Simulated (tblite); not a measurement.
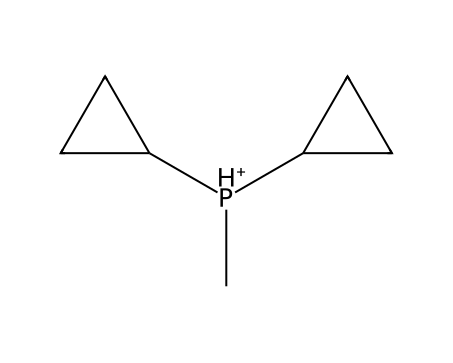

(Drawn from a calculation with tblite.)

A structural formula. The species has charge +1 and is a spin singlet.

### Write the SMILES.

C[PH+](C1CC1)C1CC1

### What is the molecular formula?

C7H14P, charge +1.

Timing: the GFN2-xTB harmonic vibrations run behind this (22 atoms in its input) needed 0.7 s of wall time on one thread of Arm Neoverse V2, with a peak memory of 0.18 GiB. The host was shared, so the time is rough.
